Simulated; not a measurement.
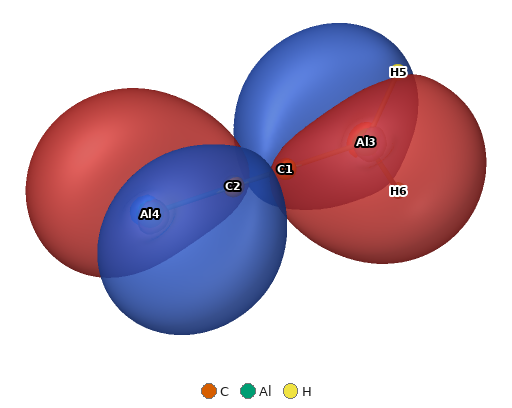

*C2H2Al2 (SMILES [Al][C]#[C][AlH2]). The LUMO at ±0.04 Å⁻³ᐟ² (blue and red are the two phases), seen at an oblique angle.*

Geometry: PBE0-D3(BJ)/pcseg-1.

Computed with isolated molecule in a Gaussian basis; Kohn-Sham density functional theory, functional PBE0.

The calculation's input:

```
crystal:
  periodic: [false, false, false]
  atoms:
    - symbol: C
      position_ang: [-0.236833, -0.126495, -0.203623]
    - symbol: C
      position_ang: [0.701506, -0.604122, -0.847902]
    - symbol: Al
      position_ang: [-1.696681, 0.609532, 0.793184]
    - symbol: Al
      position_ang: [2.215553, -1.368916, -1.875268]
    - symbol: H
      position_ang: [-2.299740, -0.234938, 1.990242]
    - symbol: H
      position_ang: [-2.250714, 2.036789, 0.386087]
basis:
  gaussian: {orbitals: def2-TZVPD}
output: {forces: true, orbitals: {seedname: orbitals}}
hamiltonian: {xc: {name: PBE0}}
total_charge: 0
```

Run with:

```sh
dft run input.yaml --threads 1 --pin off --max-ram 2610MiB --events-out events.jsonl --progress --plain --runs-dir runs
```

What is the character of this orbital?

Answer. By Hirshfeld shares it lies mainly on Al4 (about 40 %), Al3 (about 30 %), C2 (about 10 %) and C1 (about 10 %); it changes sign across the molecular plane (π type); π-bonding across C1–Al3; π-antibonding (a node) across C1–C2. Its energy is −2.36 eV.

Cost: the run behind this (6 atoms in its input) took 7.8 s of wall time on one thread of Arm Neoverse V1. The host was shared, so the time is rough. The program was a development build.
